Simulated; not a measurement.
# Structure: 1T-SnS₂ bilayer

1T-SnS₂ bilayer; a = 3.666 Å in the plane. The picture shows the structure after relaxing cell and atoms with PBE with D3(BJ) dispersion.

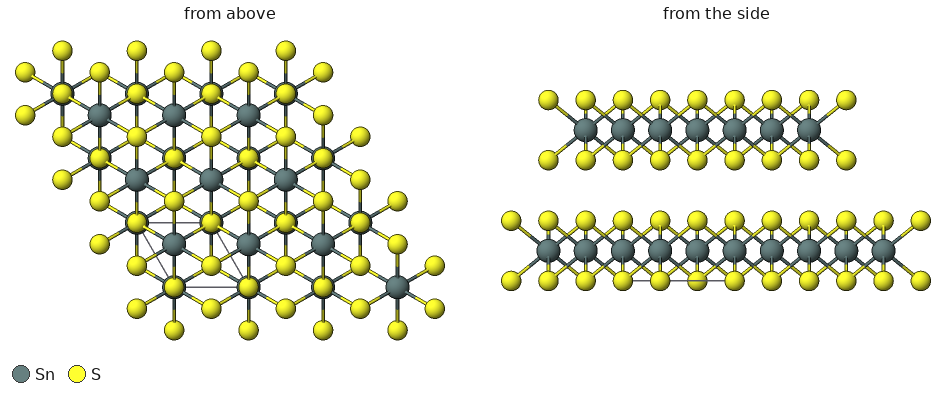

Two layers lie on one another. The gap between them, from the highest nuclei of one to the lowest of the next, measures 2.98 Å, and no bonds cross it. The closest atoms on its two sides are 3.66 Å apart. Around each Sn lie six S, at the corners of a regular octahedron, 2.58 Å away. Seen from above, the upper and lower neighbours of Sn show at different places, turned by about 60°, which tells the octahedron from a prism.

The run (cell relaxation, PBE-D3(BJ), SnS2, 6 atoms, k-mesh 12×12×1, cutoff 420 eV) took 86 s on 4 threads of Arm Neoverse V1, shared host.
